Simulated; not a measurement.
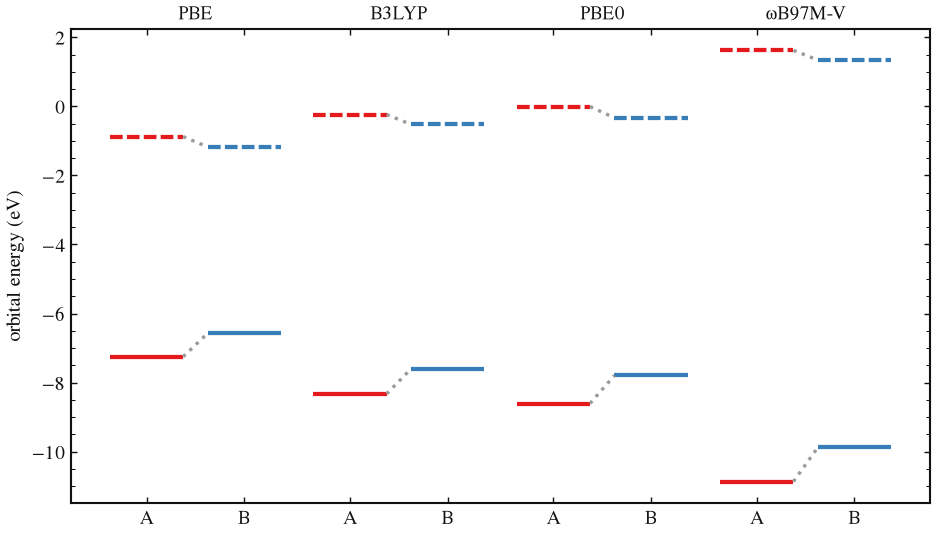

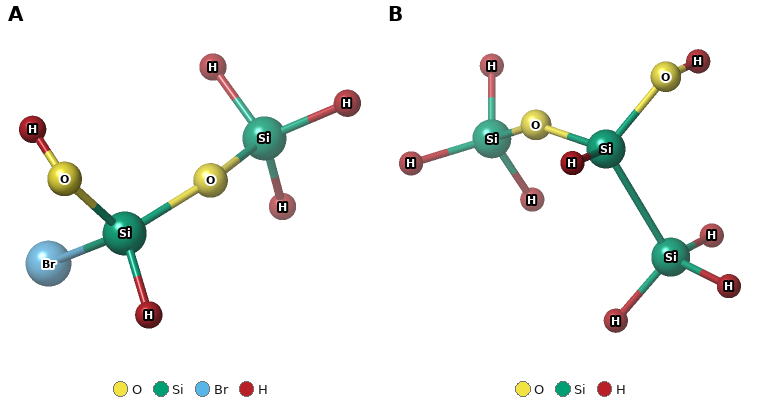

One change: A, Si₂H₅O₂Br (SMILES O[Si@@H](Br)O[SiH3]), becomes B, Si₃H₈O₂ (SMILES O[Si@H]([SiH3])O[SiH3]). Br on Si is replaced by SiH₃. HOMO (solid) and LUMO (dashed) computed in def2-TZVPP at PBE0-D4/def2-TZVP geometries, both minima by their frequencies, gas phase. Empty levels above zero depend strongly on the basis.

What does the change do to HOMO and LUMO?

PBE: the HOMO rises by 0.68 eV, the LUMO falls by 0.30 eV, and the separation goes from 6.37 to 5.40 eV. B3LYP: the HOMO rises by 0.72 eV, the LUMO falls by 0.29 eV, and the separation goes from 8.09 to 7.08 eV. PBE0: the HOMO rises by 0.81 eV, the LUMO falls by 0.32 eV, and the separation goes from 8.60 to 7.46 eV. ωB97M-V: the HOMO rises by 0.99 eV, the LUMO falls by 0.28 eV, and the separation goes from 12.49 to 11.21 eV.

Do the functionals agree on the effect?

They agree on the direction for both levels; the HOMO shift lies between 0.68 and 0.99 eV and the LUMO shift between −0.32 and −0.28 eV, while the separations themselves differ by up to 6.1 eV between functionals.

Note: one conformer of each flexible molecule.
